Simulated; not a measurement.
Geometry relaxation of W (part 1 of 2)

- system: W (Fd-3m, 2 atoms in the cell)
- method: DFT, PBE, PAW with the program's default frozen-core files, scalar-relativistic, no spin polarisation

The structure was built on a prototype by a generator; it need not be a known phase. It belongs to a series of runs on one base structure; here: cell relaxed at zero pressure.

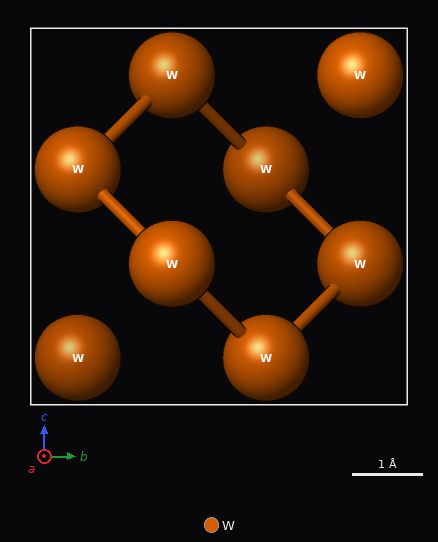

*The input geometry (ball-and-stick view of the cell 4 times as large as that of the calculation, set on its symmetry axes, along the a axis).*

The input
```yaml
crystal:
  lattice:
    - [0.0, 2.7225927735, 2.7225927735]
    - [2.7225927735, 0.0, 2.7225927735]
    - [2.7225927735, 2.7225927735, 0.0]
  atoms:
    - { symbol: W, position: [-0.125, -0.125, -0.125] }
    - { symbol: W, position: [0.125, 0.125, 0.125] }
kpoints:
  mp_grid: { grid: [12, 12, 12] }
scf:
  occupations: { method: fermi_dirac, width: 0.1 }
hamiltonian:
  xc: pbe
  pseudopotentials: { kind: paw }
output:
  forces: true
  stress: true
relax:
  f_tol: 0.005
  max_steps: 40
  cell: {}
```

Command:
```bash
dft run input.yaml --threads 1 --pin off --max-ram 2048MiB --backend cpu --events-out ev --progress --plain --runs-dir out
```

The program's output
```
Engine: dft, aarch64-unknown-linux-gnu
Pseudopotentials: kind: paw
Pseudopotential: W, paw, valence charge 14, recommended cutoff 420 eV (normal), W.paw
Functional definition: PBE
  parameter kappa = 0.804
  parameter beta = 0.06672455060314922
  exchange = pbe_x(kappa = kappa, mu = beta*pi^2/3)
  correlation = pbe_c(beta = beta)
Crystal: 2 atoms, lattice volume = 40.362 Å³
Basis set: ecut = 420 eV, 749 PW (Γ), exchange–correlation on 54×54×54 points (8 copies of the dense FFT grid, shifted against one another)
Bands: 18, of which v1, the nominal top of the filled ones, is band 14 counted from 1 (13 counted from 0)
Symmetry: 48 space group operations
Space group: Fd-3m (ITA 227), of the structure as read, at distance tolerance 3.4e-5 Å
k-points: 72 of 1728
Non-local potential: W, projectors of the file, l = 0: 3, l = 1: 2, l = 2: 2, l = 3: 1
PAW form: soft (Blöchl's): semilocal exchange-correlation on the pseudo side does not see the compensation charge
PAW one-centre angular grid: W, 590 points (default); XC on 64 Gauss nodes
Initial density: superposition of atomic densities (neutral atoms: chi_scale 0, normalization atom), corrected by the library's trained network
Initial wavefunctions: pseudopotential atomic-orbital guess
Functional: x = pbe(κ = 0.804, μ = 0.2195149727645171), c = pbe(β = 0.06672455060314922)
SCF iter   1: F=—  HF=-20763.496328 eV  |F-HF|=—  |Δ(HF+E_count)|=         —  Δρ=7.41e-3  dr2=8.13e-3  ethr=1.77e-3  ⟨swp⟩=5.0  Hψ=6233  notcnv=0
preconditioner: auto → Kerker (q_TF=auto, 2.567 Å⁻¹)  [metal: Δε(μ)=0.025 eV  Ē_g=4.827 eV  σ=0.100 eV  W_gap=0.06  n_scr=14 (ndim 8)  ℏωp=20.2 eV  f_vac=0.000  D(μ)=2.09/eV (n_scr^D=14)]
SCF iter   2: F=—  HF=-20763.496975 eV  |F-HF|=—  |Δ(HF+E_count)|=   6.47e-4  Δρ=3.95e-3  dr2=2.23e-3  ethr=2.90e-5  ⟨swp⟩=1.5  Hψ=2273  notcnv=0
SCF iter   3: F=—  HF=-20763.497894 eV  |F-HF|=—  |Δ(HF+E_count)|=   9.19e-4  Δρ=4.28e-4  dr2=4.59e-5  ethr=7.98e-6  ⟨swp⟩=2.8  Hψ=2238  notcnv=0
SCF iter   4: F=—  HF=-20763.497950 eV  |F-HF|=—  |Δ(HF+E_count)|=   5.63e-5  Δρ=5.65e-5  dr2=8.69e-7  ethr=1.64e-7  ⟨swp⟩=2.0  Hψ=1717  notcnv=0
iter 5 did not close the SCF: its close was put off for the readings that it lacked (scf_convergence_deferred on its scf_iter line)
SCF iter   5: F=-20763.497952 eV  HF=-20763.497952 eV  |F-HF|=5.23e-8  |Δ(HF+E_count)|=   1.30e-6  Δρ=1.19e-5  dr2=3.69e-8  ethr=3.10e-9  ⟨swp⟩=2.0  Hψ=1743  notcnv=0
SCF iter   6: F=-20763.497952 eV  HF=-20763.497952 eV  |F-HF|=1.57e-9  |Δ(HF+E_count)|=   5.63e-8  Δρ=2.80e-6  dr2=3.23e-9  ethr=1.32e-10  ⟨swp⟩=2.1  Hψ=4243  notcnv=0
SCF 1 converged in 6 iterations: F = -20763.497952 eV  dr2 = 3.23e-9
  greatest PAW one-centre occupation: 1.000 electrons in one spin orbital (limit 2), on the W atom at site 1 (counted from 0), in its partial waves of l = 0
relax step   1: F+E_penalty+E_count = -20763.49795170 eV  Δ(F+E_penalty+E_count) = +0.000e0 eV  max|allowed force component| = 5.551e-17 eV/Å  Δτ_max = 0.0000 Å  P = +36.447 GPa  Ω = 40.362 Å³  (6 SCF iters, dr2 threshold 1.00e-7 eV, accepted)
Crystal: 2 atoms, lattice volume = 46.558 Å³
Basis set: ecut = 420 eV, 941 PW (Γ), exchange–correlation on 54×54×54 points (8 copies of the dense FFT grid, shifted against one another)
Initial density: handed on by an earlier stage of this run
Initial wavefunctions: those handed on with the density
iter 1 solved again at ethr=3.02e-4 eV; its pass at ethr=3.10e-3 eV (dr2=8.47e-2 eV) is discarded
SCF iter   1: F=—  HF=-20764.332018 eV  |F-HF|=—  |Δ(HF+E_count)|=         —  Δρ=9.40e-3  dr2=8.34e-2  ethr=3.02e-4  ⟨swp⟩=1.0  Hψ=8032  notcnv=0
preconditioner: auto → Kerker (q_TF=auto, 2.507 Å⁻¹)  [metal: Δε(μ)=0.007 eV  Ē_g=4.182 eV  σ=0.100 eV  W_gap=0.02  n_scr=14 (ndim 8)  ℏωp=18.9 eV  f_vac=0.000  D(μ)=2.59/eV (n_scr^D=26)]
SCF iter   2: F=—  HF=-20764.319084 eV  |F-HF|=—  |Δ(HF+E_count)|=   1.29e-2  Δρ=6.19e-3  dr2=3.80e-2  ethr=2.98e-4  ⟨swp⟩=1.0  Hψ=1296  notcnv=0
SCF iter   3: F=—  HF=-20764.308455 eV  |F-HF|=—  |Δ(HF+E_count)|=   1.06e-2  Δρ=1.27e-3  dr2=9.42e-4  ethr=1.36e-4  ⟨swp⟩=2.0  Hψ=1731  notcnv=0
SCF iter   4: F=—  HF=-20764.308876 eV  |F-HF|=—  |Δ(HF+E_count)|=   4.21e-4  Δρ=3.23e-4  dr2=4.41e-5  ethr=3.36e-6  ⟨swp⟩=2.4  Hψ=1729  notcnv=0
SCF iter   5: F=—  HF=-20764.308927 eV  |F-HF|=—  |Δ(HF+E_count)|=   5.10e-5  Δρ=5.81e-5  dr2=1.14e-6  ethr=1.57e-7  ⟨swp⟩=2.1  Hψ=1722  notcnv=0
SCF iter   6: F=-20764.308930 eV  HF=-20764.308930 eV  |F-HF|=7.34e-8  |Δ(HF+E_count)|=   2.39e-6  Δρ=1.08e-5  dr2=3.07e-8  ethr=7.14e-10  ⟨swp⟩=4.9  Hψ=4398  notcnv=0
SCF 2 converged in 6 iterations: F = -20764.308930 eV  dr2 = 3.07e-8
relax step   2: F+E_penalty+E_count = -20764.30892979 eV  Δ(F+E_penalty+E_count) = -8.110e-1 eV  max|allowed force component| = 1.110e-16 eV/Å  Δτ_max = 0.0000 Å  P = +8.524 GPa  Ω = 46.558 Å³  energy of the carried Pulay correction = -1.848e-3 eV  (6 SCF iters, dr2 threshold 2.00e-7 eV, accepted)
Crystal: 2 atoms, lattice volume = 48.843 Å³
iter 1 solved again at ethr=2.83e-5 eV; its pass at ethr=3.10e-3 eV (dr2=7.92e-3 eV) is discarded
SCF iter   1: F=—  HF=-20764.382685 eV  |F-HF|=—  |Δ(HF+E_count)|=         —  Δρ=2.74e-3  dr2=7.31e-3  ethr=2.83e-5  ⟨swp⟩=1.0  Hψ=7511  notcnv=0
preconditioner: auto → Kerker (q_TF=auto, 2.487 Å⁻¹)  [metal: Δε(μ)=0.004 eV  Ē_g=3.985 eV  σ=0.100 eV  W_gap=0.01  n_scr=14 (ndim 8)  ℏωp=18.4 eV  f_vac=0.000  D(μ)=2.74/eV (n_scr^D=26)]
SCF iter   2: F=—  HF=-20764.381533 eV  |F-HF|=—  |Δ(HF+E_count)|=   1.15e-3  Δρ=1.77e-3  dr2=3.25e-3  ethr=2.61e-5  ⟨swp⟩=1.0  Hψ=1296  notcnv=0
SCF iter   3: F=—  HF=-20764.380599 eV  |F-HF|=—  |Δ(HF+E_count)|=   9.34e-4  Δρ=3.65e-4  dr2=9.26e-5  ethr=1.16e-5  ⟨swp⟩=2.0  Hψ=1733  notcnv=0
SCF iter   4: F=—  HF=-20764.380631 eV  |F-HF|=—  |Δ(HF+E_count)|=   3.16e-5  Δρ=1.02e-4  dr2=4.20e-6  ethr=3.31e-7  ⟨swp⟩=2.1  Hψ=1689  notcnv=0
iter 5 did not close the SCF: its close was put off for the readings that it lacked (scf_convergence_deferred on its scf_iter line)
SCF iter   5: F=-20764.380636 eV  HF=-20764.380636 eV  |F-HF|=2.19e-7  |Δ(HF+E_count)|=   5.24e-6  Δρ=1.70e-5  dr2=1.18e-7  ethr=1.50e-8  ⟨swp⟩=2.1  Hψ=1704  notcnv=0
SCF iter   6: F=-20764.380636 eV  HF=-20764.380636 eV  |F-HF|=7.08e-9  |Δ(HF+E_count)|=   2.39e-7  Δρ=3.18e-6  dr2=3.01e-9  ethr=4.21e-10  ⟨swp⟩=2.1  Hψ=4361  notcnv=0
SCF 3 converged in 6 iterations: F = -20764.380636 eV  dr2 = 3.01e-9
relax step   3: F+E_penalty+E_count = -20764.38063649 eV  Δ(F+E_penalty+E_count) = -7.171e-2 eV  max|allowed force component| = 2.128e-16 eV/Å  Δτ_max = 0.0000 Å  P = +1.861 GPa  Ω = 48.843 Å³  energy of the carried Pulay correction = -2.466e-3 eV  (6 SCF iters, dr2 threshold 2.00e-7 eV, accepted)
Crystal: 2 atoms, lattice volume = 49.522 Å³
iter 1 solved again at ethr=2.47e-6 eV; its pass at ethr=3.10e-3 eV (dr2=6.91e-4 eV) is discarded
SCF iter   1: F=—  HF=-20764.384826 eV  |F-HF|=—  |Δ(HF+E_count)|=         —  Δρ=7.52e-4  dr2=5.53e-4  ethr=2.47e-6  ⟨swp⟩=1.8  Hψ=7346  notcnv=0
preconditioner: auto → Kerker (q_TF=auto, 2.481 Å⁻¹)  [metal: Δε(μ)=0.035 eV  Ē_g=3.924 eV  σ=0.100 eV  W_gap=0.09  n_scr=14 (ndim 8)  ℏωp=18.3 eV  f_vac=0.000  D(μ)=2.77/eV (n_scr^D=26)]
SCF iter   2: F=—  HF=-20764.384738 eV  |F-HF|=—  |Δ(HF+E_count)|=   8.79e-5  Δρ=4.87e-4  dr2=2.48e-4  ethr=1.97e-6  ⟨swp⟩=1.0  Hψ=1296  notcnv=0
SCF iter   3: F=—  HF=-20764.384666 eV  |F-HF|=—  |Δ(HF+E_count)|=   7.22e-5  Δρ=9.96e-5  dr2=6.48e-6  ethr=8.84e-7  ⟨swp⟩=2.0  Hψ=1731  notcnv=0
SCF iter   4: F=—  HF=-20764.384671 eV  |F-HF|=—  |Δ(HF+E_count)|=   4.41e-6  Δρ=2.66e-5  dr2=3.40e-7  ethr=2.31e-8  ⟨swp⟩=2.6  Hψ=1875  notcnv=0
iter 5 did not close the SCF: its close was put off for the readings that it lacked (scf_convergence_deferred on its scf_iter line)
SCF iter   5: F=-20764.384671 eV  HF=-20764.384671 eV  |F-HF|=1.93e-8  |Δ(HF+E_count)|=   3.92e-7  Δρ=5.00e-6  dr2=9.54e-9  ethr=1.21e-9  ⟨swp⟩=2.0  Hψ=1708  notcnv=0
SCF iter   6: F=-20764.384671 eV  HF=-20764.384671 eV  |F-HF|=6.18e-10  |Δ(HF+E_count)|=   2.09e-8  Δρ=8.99e-7  dr2=2.33e-10  ethr=3.41e-11  ⟨swp⟩=1.7  Hψ=3438  notcnv=0
SCF 4 converged in 6 iterations: F = -20764.384671 eV  dr2 = 2.33e-10
relax step   4: F+E_penalty+E_count = -20764.38467094 eV  Δ(F+E_penalty+E_count) = -4.034e-3 eV  max|allowed force component| = 6.476e-17 eV/Å  Δτ_max = 0.0000 Å  P = +0.145 GPa  Ω = 49.522 Å³  energy of the carried Pulay correction = -2.643e-3 eV  (6 SCF iters, dr2 threshold 2.00e-7 eV, accepted)
Crystal: 2 atoms, lattice volume = 49.580 Å³
iter 1 solved again at ethr=1.78e-8 eV; its pass at ethr=3.10e-3 eV (dr2=4.99e-6 eV) is discarded
SCF iter   1: F=—  HF=-20764.384683 eV  |F-HF|=—  |Δ(HF+E_count)|=         —  Δρ=6.36e-5  dr2=3.91e-6  ethr=1.78e-8  ⟨swp⟩=2.0  Hψ=7144  notcnv=0
preconditioner: auto → Kerker (q_TF=auto, 2.480 Å⁻¹)  [metal: Δε(μ)=0.035 eV  Ē_g=3.919 eV  σ=0.100 eV  W_gap=0.09  n_scr=14 (ndim 8)  ℏωp=18.3 eV  f_vac=0.000  D(μ)=2.78/eV (n_scr^D=26)]
SCF iter   2: F=—  HF=-20764.384683 eV  |F-HF|=—  |Δ(HF+E_count)|=   6.63e-8  Δρ=4.06e-5  dr2=1.71e-6  ethr=1.40e-8  ⟨swp⟩=1.0  Hψ=1296  notcnv=0
SCF iter   3: F=—  HF=-20764.384683 eV  |F-HF|=—  |Δ(HF+E_count)|=   5.03e-7  Δρ=8.52e-6  dr2=5.85e-8  ethr=6.10e-9  ⟨swp⟩=2.0  Hψ=1727  notcnv=0
iter 4 did not close the SCF: its close was put off for the readings that it lacked (scf_convergence_deferred on its scf_iter line)
SCF iter   4: F=-20764.384683 eV  HF=-20764.384683 eV  |F-HF|=2.31e-9  |Δ(HF+E_count)|=   1.16e-8  Δρ=2.61e-6  dr2=2.36e-9  ethr=2.09e-10  ⟨swp⟩=2.0  Hψ=1719  notcnv=0
iter 5 did not close the SCF: its close was put off for the readings that it lacked (scf_convergence_deferred on its scf_iter line)
SCF iter   5: F=-20764.384683 eV  HF=-20764.384683 eV  |F-HF|=1.24e-10  |Δ(HF+E_count)|=   2.52e-9  Δρ=4.70e-7  dr2=1.36e-10  ethr=8.43e-12  ⟨swp⟩=2.0  Hψ=1699  notcnv=0
SCF iter   6: F=-20764.384683 eV  HF=-20764.384683 eV  |F-HF|=1.09e-11  |Δ(HF+E_count)|=  1.49e-10  Δρ=8.37e-8  dr2=2.55e-12  ethr=1.00e-12  ⟨swp⟩=1.0  Hψ=3307  notcnv=0
SCF 5 converged in 6 iterations: F = -20764.384683 eV  dr2 = 2.55e-12
relax step   5: F+E_penalty+E_count = -20764.38468280 eV  Δ(F+E_penalty+E_count) = -1.186e-5 eV  max|allowed force component| = 7.401e-17 eV/Å  Δτ_max = 0.0000 Å  P = +0.003 GPa  Ω = 49.580 Å³  energy of the carried Pulay correction = -2.658e-3 eV  (6 SCF iters, dr2 threshold 5.29e-8 eV, accepted)
Basis set: ecut = 420 eV, 941 PW (Γ), exchange–correlation on 60×60×60 points (8 copies of the dense FFT grid, shifted against one another)
Initial wavefunctions: pseudopotential atomic-orbital guess (no wavefunctions were taken with the density)
iter 1 solved again at ethr=1.99e-7 eV; its pass at ethr=3.10e-3 eV (dr2=5.59e-5 eV) is discarded
```

Run time: the run behind this (2 atoms in its input) took 13 s of wall time on one thread of Arm Neoverse V2, with a peak memory of 0.36 GiB. The host was shared, and the program was a development build.
